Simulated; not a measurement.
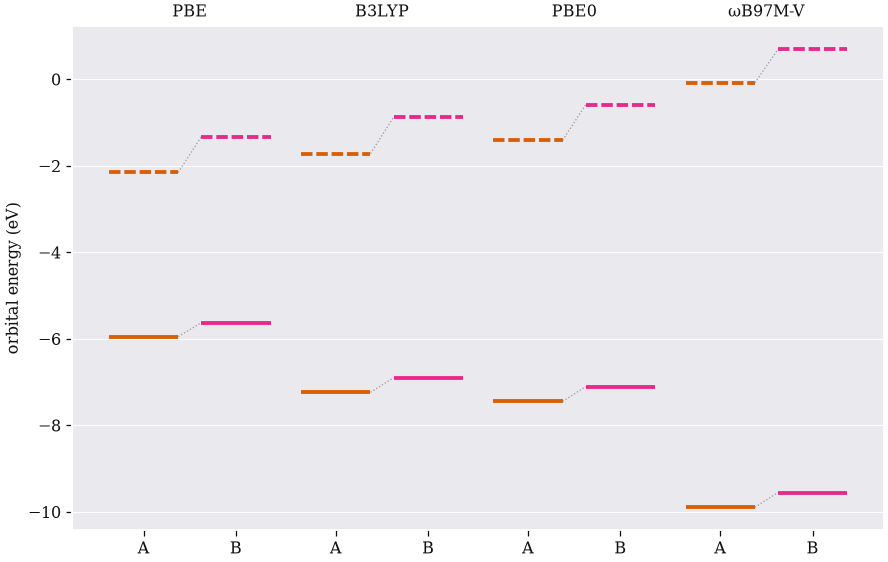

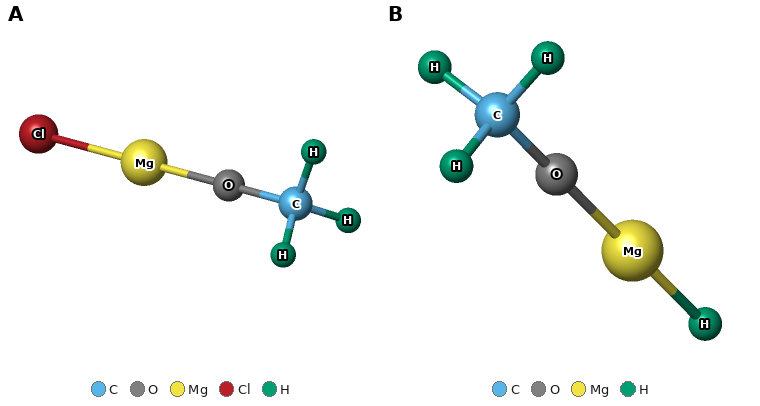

One change: A, CH₃ClMgO (SMILES C[O][Mg][Cl]), becomes B, CH₄MgO (SMILES C[O][MgH]). Cl on Mg is replaced by H. HOMO (solid) and LUMO (dashed) computed in def2-TZVPP at PBE0-D4/def2-TZVP geometries, both minima by their frequencies, gas phase. Empty levels above zero depend strongly on the basis.

### What does the change do to HOMO and LUMO?

PBE: the HOMO rises by 0.32 eV, the LUMO rises by 0.82 eV, and the separation goes from 3.80 to 4.30 eV. B3LYP: the HOMO rises by 0.34 eV, the LUMO rises by 0.84 eV, and the separation goes from 5.52 to 6.02 eV. PBE0: the HOMO rises by 0.34 eV, the LUMO rises by 0.82 eV, and the separation goes from 6.04 to 6.52 eV. ωB97M-V: the HOMO rises by 0.34 eV, the LUMO rises by 0.77 eV, and the separation goes from 9.81 to 10.25 eV.

### Do the functionals agree on the effect?

They agree on the direction for both levels; the HOMO shift lies between 0.32 and 0.34 eV and the LUMO shift between 0.77 and 0.84 eV, while the separations themselves differ by up to 6.0 eV between functionals.

Known limits of this run: one conformer of each flexible molecule.
